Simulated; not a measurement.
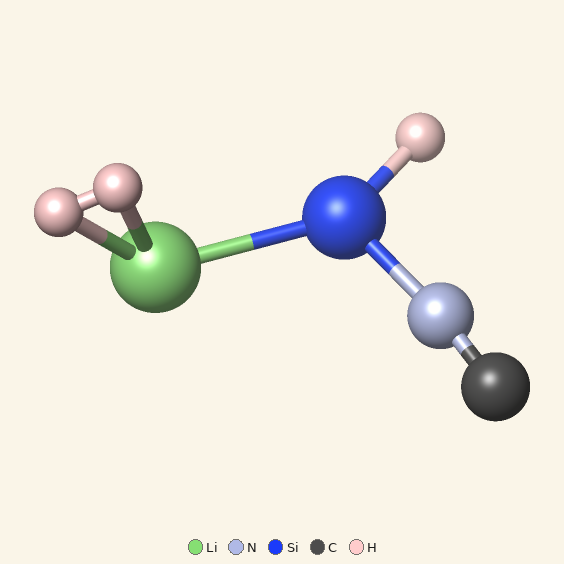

The species is neutral and a spin doublet. The geometry was computed by an optimisation with PBE-D4/def2-SVP. No frequency run is at hand to confirm it as a minimum. Properties computed with UKS PBE-D4/def2-SVP.

Give the dispersion correction at this level.

−12.2 kJ/mol.

Give the dipole moment at this level.

8.93 D.

What is the ⟨S²⟩ of the determinant?

0.754.

The run behind this (7 atoms in its input) took 60 s (wall time) on 2 threads of Arm Neoverse V2. The host was shared with other jobs. The program was a development build.
